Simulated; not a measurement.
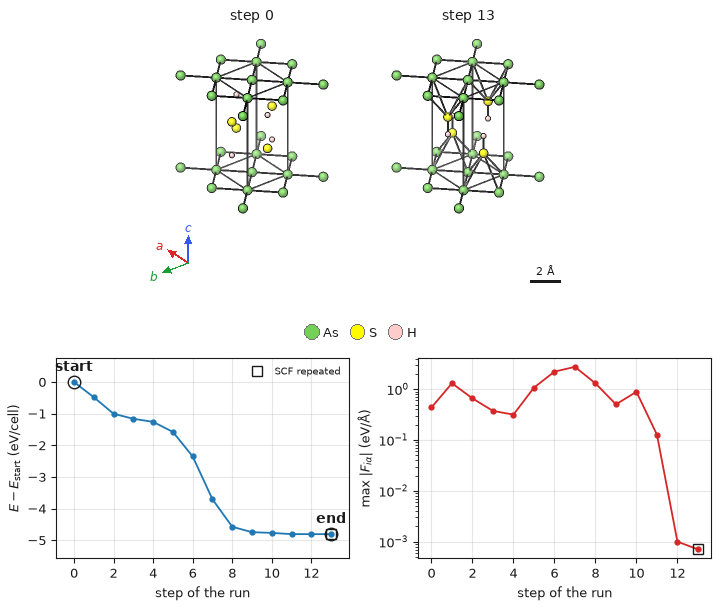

First and last geometry of a relaxation of a crystal of AsHS (a generated structure, set up in P4/nmm), with the history of the run. Style: ball-and-stick. Shown: the cell of the calculation, from a free direction.

The start is a swapped structure.

The calculation used an electronic-structure code, DFT, PAW plane waves, r2SCAN. Settings: plane-wave cutoff 500 eV; k-point mesh 9 × 9 × 4; occupations fermi dirac; smearing width 0.0558 eV; no spin polarisation; atoms relaxed in a fixed cell; at most 40 steps.

Did the run converge, and what did it change?

It converged. The energy falls by 4.803 eV per cell of the calculation in 12 accepted moves (13 points after the start). The largest force component goes from 0.44 to 0.00071 eV/Å. 1 step only repeated the SCF at the same geometry. The largest moves, 1.67 Å, are those of H atoms. By element the largest moves are H 1.67 Å, S 0.38 Å. As stays in place. The lattice vectors keep their values. Among the contacts that change: H–S 2.660 → 1.372 Å, As–S 3.223 → 2.910 Å. New near contacts form: H–S (2.66 → 1.37 Å). The space group stays P4/nmm (No. 129). Cost: 2.7 min on 2 threads of Intel(R) Xeon(R) Platinum 8259CL CPU @ 2.50GHz (Skylake/Cascade Lake), with other jobs on the host, peak memory 0.73 GiB.
